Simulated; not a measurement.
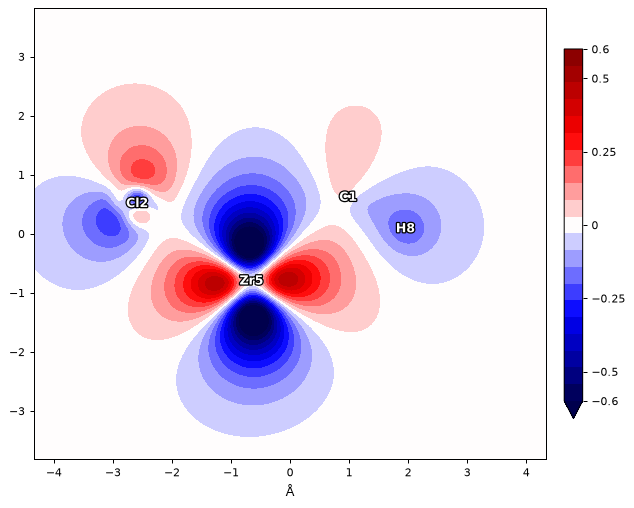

The picture shows: CH$_{3}$Cl$_{3}$Zr (SMILES [CH3][Zr]([Cl])([Cl])[Cl]). The LUMO on the plane of atoms Zr5, C1 and H8 (values in Å⁻³ᐟ²; the overall sign is arbitrary).

Geometry: PBE0-D4/def2-SVP; core potentials replace the inner electrons of Zr.

Method: isolated molecule in a Gaussian basis; Kohn-Sham density functional theory, functional PBE0.

Input

```
crystal:
  periodic: [false, false, false]
  atoms:
    - symbol: C
      position_ang: [-0.939673, -0.028023, 0.501896]
    - symbol: Cl
      position_ang: [2.381944, -1.217194, -0.083736]
    - symbol: Cl
      position_ang: [-0.105062, -0.330158, -2.962537]
    - symbol: Cl
      position_ang: [1.311015, 2.494166, -0.665598]
    - symbol: Zr
      position_ang: [0.731314, 0.240800, -0.858842]
    - symbol: H
      position_ang: [-0.641302, 0.222675, 1.535469]
    - symbol: H
      position_ang: [-1.288720, -1.075872, 0.483941]
    - symbol: H
      position_ang: [-1.782362, 0.625434, 0.213777]
basis:
  gaussian:
    orbitals: def2-TZVPD
hamiltonian:
  xc: {name: PBE0}
output: {forces: true, orbitals: {seedname: orbitals}}
```

Command:

```sh
dft run input.yaml --threads 2 --pin off --max-ram 5220MiB --events-out events.jsonl --progress --plain --runs-dir runs
```

> Where does this orbital lie, and at what energy?

It lies mainly on Zr5 (about 70 %), Cl2 (about 10 %), Cl4 (about 10 %) and Cl3 (about 10 %). It is one of a degenerate set, so its orientation is arbitrary. Its energy is −2.32 eV.

Time and hardware: the run behind this (8 atoms in its input) took 10 s of wall time on 2 threads of Arm Neoverse V2. The host was shared, so the time is rough. The program was a development build.
